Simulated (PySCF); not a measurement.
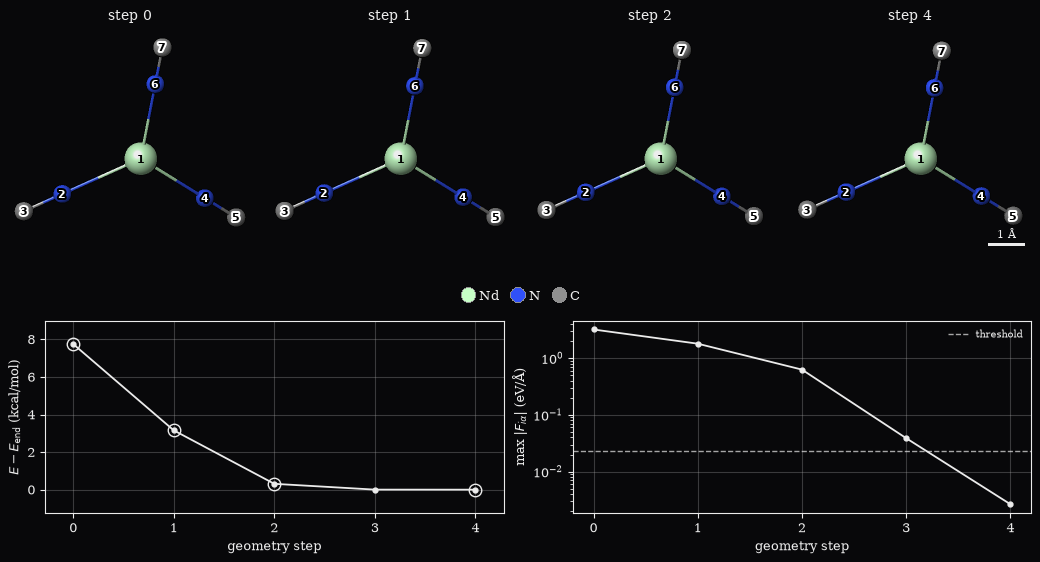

Frames of a relaxation of NdC$_{3}$N$_{3}$, marked on the history of the run. Style: ball-and-stick. Shown at a tilt.

Computed with RKS TPSS, Nd lcecp-1-SVP with ECP49, N def2-SVP, C def2-SVP; non-relativistic Hamiltonian with scalar-relativistic core potentials; density fitting (PySCF 2.14.0).

The input:
```
mol = gto.M(atom='''
Nd     0.00000    -0.00000    -0.00000
N      2.40176    -0.00002    -0.00000
C      3.58175    -0.00003    -0.00000
N     -1.20086     2.07999     0.00000
C     -1.79085     3.10190     0.00000
N     -1.20089    -2.07997    -0.00000
C     -1.79090    -3.10187    -0.00000''',
    basis={'Nd': 'lcecp-1-SVP', 'N': 'def2-SVP', 'C': 'def2-SVP'},
    ecp={'Nd': 'lcecp-1-SVP'},
    charge=0, spin=0)
mf = dft.RKS(mol, xc='TPSS')
mf.grids.atom_grid = (50, 194)  # f atoms: at least (60, 302), unpruned
mf = mf.density_fit()  # Nd AutoAux, N def2-universal-JKFIT, C def2-universal-JKFIT
mf.conv_tol = 1e-08; mf.max_cycle = 55
mf.kernel(dm0)
# quasi-Newton relaxation in Cartesian coordinates to a largest gradient under 0.00045 Eh/bohr, steps kept in the point group
```

Run as
```bash
OMP_NUM_THREADS=2 python run.py
```

> What happens along the run?

The largest moves after the best rigid fit, 0.12 Å, are those of N2, N4 and N6. Largest moves by element: N 0.12 Å, C 0.11 Å. Nd stays in place. Some distances before and after: Nd1–N2 2.402 → 2.277 Å, N2–C3 1.180 → 1.198 Å. Over 4 geometry steps the energy falls by 7.75 kcal/mol. Largest force component: 3.2 eV/Å at the start, 0.0027 eV/Å at the end. From step 0 to 1: N atoms move most (0.06 Å), energy −4.59 kcal/mol. From step 1 to 2: C atoms move most (0.06 Å), energy −2.85 kcal/mol. From step 2 to 4: C atoms move most (0.02 Å), energy −0.31 kcal/mol.

```
step  E − E(0), kcal/mol  largest force component, eV/Å
   0                0.00                         3.2042
   1               -4.59                         1.8006
   2               -7.44                         0.6287
   3               -7.75                         0.0388
   4               -7.75                         0.0027
```

The PySCF run behind this (7 atoms in its input) took 32 s of wall time on 2 threads of Arm Neoverse V1. The host was shared with other jobs.
